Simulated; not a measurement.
# Gap series from Pd(111) / 4.75 Å vacuum / Pd(111), part 2 of 2

Aim: how fast does the conductance fall with the vacuum gap, starting from Pd(111) / 4.75 Å vacuum / Pd(111)?

unnamed code; plane-wave DFT, LDA, PAW files; density and current solved under bias between two reservoirs (Landauer), atoms on ideal sites; PAW set soft_1.

So far, I/V at the lowest positive bias, per cell (G₀): step 2 (the sweep at 4.75 Å) 0.0745; step 3 (another cell, gap 6.5 A, plane to plane) 0.00217.

### Step 4. Gap of 3.25 Å, plane to plane

The gap changes to 3.25 Å.

The cell differs from the one that the last finished run ended in (c 65.416 → 62.166 Å).

Input file input.yaml:

```yaml
crystal:
  lattice:
    - [2.7505039575, 0.0, 0.0]
    - [-1.3752519787, 2.3820063004, 0.0]
    - [0.0, 0.0, 62.1655415419]
  atoms:
    - { symbol: Pd, position: [0.0, 0.0, 0.1126025741] }
    - { symbol: Pd, position: [0.3333333333, 0.6666666667, 0.1487283284] }
    - { symbol: Pd, position: [0.6666666667, 0.3333333333, 0.1848540827] }
    - { symbol: Pd, position: [0.0, 0.0, 0.2209798369] }
    - { symbol: Pd, position: [0.3333333333, 0.6666666667, 0.2571055912] }
    - { symbol: Pd, position: [0.6666666667, 0.3333333333, 0.2932313454] }
    - { symbol: Pd, position: [0.0, 0.0, 0.3293570997] }
    - { symbol: Pd, position: [0.3333333333, 0.6666666667, 0.3654828539] }
    - { symbol: Pd, position: [0.6666666667, 0.3333333333, 0.4016086082] }
    - { symbol: Pd, position: [0.0, 0.0, 0.4377343625] }
    - { symbol: Pd, position: [0.3333333333, 0.6666666667, 0.4738601167] }
    - { symbol: Pd, position: [0.0, 0.0, 0.5261398833] }
    - { symbol: Pd, position: [0.3333333333, 0.6666666667, 0.5622656375] }
    - { symbol: Pd, position: [0.6666666667, 0.3333333333, 0.5983913918] }
    - { symbol: Pd, position: [0.0, 0.0, 0.6345171461] }
    - { symbol: Pd, position: [0.3333333333, 0.6666666667, 0.6706429003] }
    - { symbol: Pd, position: [0.6666666667, 0.3333333333, 0.7067686546] }
    - { symbol: Pd, position: [0.0, 0.0, 0.7428944088] }
    - { symbol: Pd, position: [0.3333333333, 0.6666666667, 0.7790201631] }
    - { symbol: Pd, position: [0.6666666667, 0.3333333333, 0.8151459173] }
    - { symbol: Pd, position: [0.0, 0.0, 0.8512716716] }
    - { symbol: Pd, position: [0.3333333333, 0.6666666667, 0.8873974259] }
kpoints:
  mp_grid: { grid: [8, 8, 1] }
hamiltonian:
  xc: lda
  pseudopotentials: { kind: paw, paw: { folder: soft_1 }, xc_functional: pbe }
scf:
  occupations: { method: fermi_dirac, width: 0.1 }
  max_iter: 80
output:
  current_voltage:
    leads: [[4, 5], [15, 16]]
    bias: [0.6]
    kmesh: [18, 18]
    de: 0.036
    electrode_ends: [10, 11]
  write_potential: true
  write_density: true
  volumetric_format: npy
```

Launch:

```bash
> dft run input.yaml --threads 4 --pin off --max-ram 15360MiB --backend cpu --events-out ev --progress --plain --runs-dir out
```

Numbers of over 12 decimals in the logs are rounded to 6 here.

Output:

```text
[...]
Crystal: 22 atoms, lattice volume = 407.291 Å³
Basis set: ecut = 420 eV, 7977 PW (Γ)
Bands: 238, of which v1, the nominal top of the filled ones, is band 198 counted from 1 (197 counted from 0)
Symmetry: 12 space group operations
[...]
k-points: 10 of 64
[...]
k-point 2: bands = [... 194 lower, 13.4562, 13.4660, 13.5788, 13.5916, 13.5951, 13.7843, 13.8003, 13.8355, ... 36 higher]
  k-point 9: bands = [... 194 lower, 14.1907, 14.1916, 14.2006, 14.2079, 19.0155, 19.0164, 19.0622, 19.0671, ... 36 higher]
--- Current–voltage curve ---
[...]
electrodes : end at 29.46 and 32.71 Å
  density    : 278 bands, filled at a thermal energy of 1.000e-1 eV; current at 300 K
[...]
At 0 V the conductance is 3.9516e-5 S, 6.0314e14 S/m².
[key lines of the parts left out:]
SCF converged after 14 iterations
Free energy (F): -150579.470956 eV
Fermi energy:    14.251274 eV
```

Elapsed: 3.8 min, on 4 threads of AMD EPYC 7R13 (Zen 3), shared host; peak memory 3.3 GiB; 13 min of CPU time.

Numbers from this step:

```
free energy                               : -150579.4710 eV
energy at zero smearing                   : -150578.7692 eV
Fermi energy                              : 14.25 eV
conductance at 0 V                        : 6.03e14 S/m²
conductance at 0 V per cell               : 0.5100 G₀
current at 0.6 V                          : 2.07e-5 A
voltage drop at 0.6 V                     : 0.4997 V
I/V at the lowest positive bias, per cell : 0.4457 G₀
```

Cell area 6.552 Å². Current through one cell, I against bias:

| bias (V) | current through one cell, I (μA) |
| --- | --- |
| 0.000 | 0 |
| 0.600 | 20.7 |

I/V at 0.6 V is 0.4457 G0 per cell, against 0.002168 at 6.5 Å.

By hand for the two widest gaps: β = ln(0.0745/0.00217) / (6.5 − 4.75) Å = 2.02 Å⁻¹, and ħ²β²/8m = 0.9525 eV Å² × β² = 3.89 eV.

### Step 5. Cost and result by level

Times are for 4 threads of AMD EPYC 7R13 (Zen 3), shared host. Results by setting:

```
no.  gap (A, plane to plane)  I/V at the lowest positive bias, per cell (G₀)  current at 0.6 V (A)     time  memory (GiB)
  1                     3.25                                          0.4457               2.07e-5  3.8 min           3.3
  2                     4.75                                         0.07449               3.46e-6  3.8 min           3.7
  3                      6.5                                        0.002168               1.01e-7  3.9 min           3.4
```

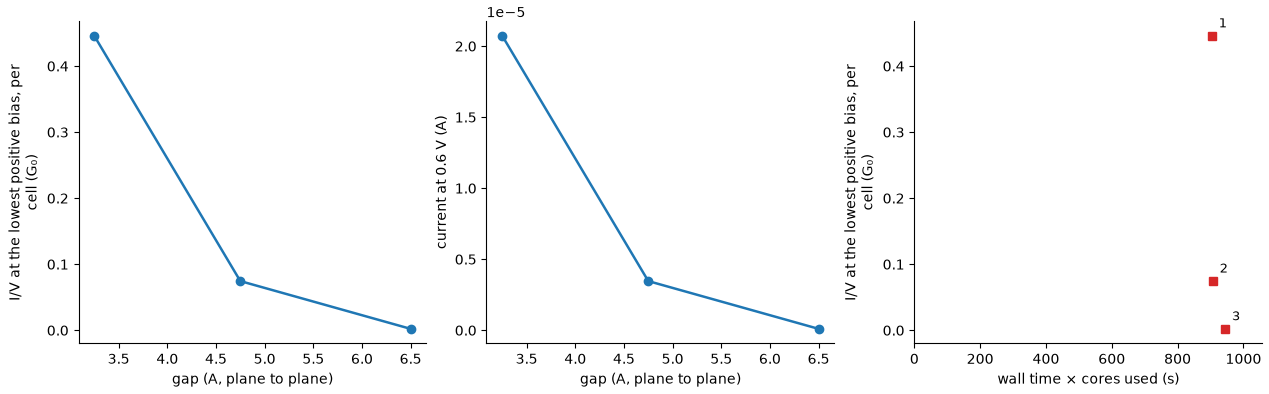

The series as plots; the last panel sets the first result against cost, with the runs numbered as in the table.

The runs together. The transmission per spin at 0 V, zone mean by energy, zero at the Fermi level:

```csv
energy (eV),3.25,4.75,6.5
-0.288,0.922,0.104,0.00244
-0.252,0.897,0.100,0.00230
-0.216,0.864,0.101,0.00230
-0.180,0.813,0.0940,0.00213
-0.144,0.747,0.0872,0.00206
-0.108,0.697,0.0874,0.00215
-0.072,0.639,0.0733,0.00172
-0.036,0.588,0.0698,0.00172
0.000,0.488,0.0666,0.00172
0.036,0.450,0.0658,0.00174
0.072,0.399,0.0642,0.00176
0.108,0.373,0.0642,0.00180
0.144,0.368,0.0647,0.00184
0.180,0.366,0.0651,0.00188
0.216,0.361,0.0658,0.00194
0.252,0.359,0.0664,0.00199
0.288,0.358,0.0672,0.00205
```

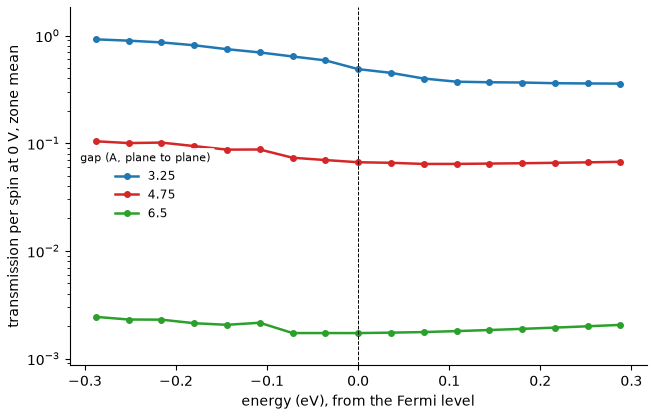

Transmission per spin at 0 V, zone mean, plotted against energy.

### Step 6. Results

```json
{
 "I/V at 0.6 V, gap 3.25 Å": "0.4457 G0 per cell",
 "I/V at 0.6 V, gap 4.75 Å": "0.07449 G0 per cell",
 "I/V at 0.6 V, gap 6.5 Å": "0.002168 G0 per cell",
 "decay constant β over all gaps": "1.65 Å⁻¹",
 "decay constant β between the two widest gaps": "2.02 Å⁻¹",
 "apparent barrier ħ²β²/8m from the widest gaps": "3.89 eV"
}
```

In words: Between the two widest gaps the current (at 0.6 V) falls by a factor of 7.5 per ångström (β = 2.0 Å⁻¹), an apparent barrier of 3.9 eV. The gaps are counted from plane to plane of nuclei. Over all gaps β is 1.6 Å⁻¹, lower, since the current saturates towards contact (0.45 G0 per cell at 3.25 Å). An apparent barrier under the work function is expected while the two surface potentials overlap. At 0.6 V the share of the bias that falls between the cuts in the two leads rises from 83 % at 3.25 Å to 99.9 % at 6.5 Å. On every other k-point the current at 6.5 Å differs by up to 14 % (at 0.6 V), so the mesh isn't converged.

[Logs are printed without paths, hosts, clocks, repeated set-up lines and the standing remarks that a program may print on its own settings, such as how far it seeks lower states.]

[Hosts, paths, dates, database ids (printed as entryN), source tags and the programs' standing remarks are cut or masked in the printed files.]
